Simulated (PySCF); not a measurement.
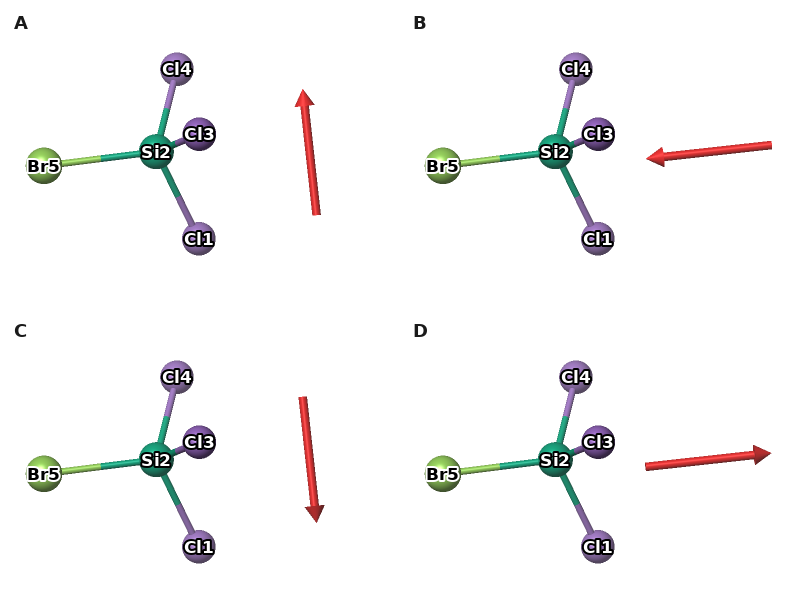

The same molecule four times, each with an arrow. The computed structure is the end point of a PBE0-D3(BJ)/def2-SVP optimisation. No frequency run is at hand to confirm it as a minimum. Properties computed with PBE0/pcSseg-1 in dichloromethane (IEF-PCM) (PySCF 2.14.0).

Question: Which arrow points along the dipole moment, from the negative to the positive end?

Answer: B. The dipole moment is 0.48 D; it points from the side of Cl1, Cl3, Cl4 to the side of Br5 (the outermost atoms at the two ends).

Time and hardware: the PBE0/pcSseg-1 NMR shielding run behind this (5 atoms in its input) took 7.7 s (wall time) on one thread (processor not recorded).
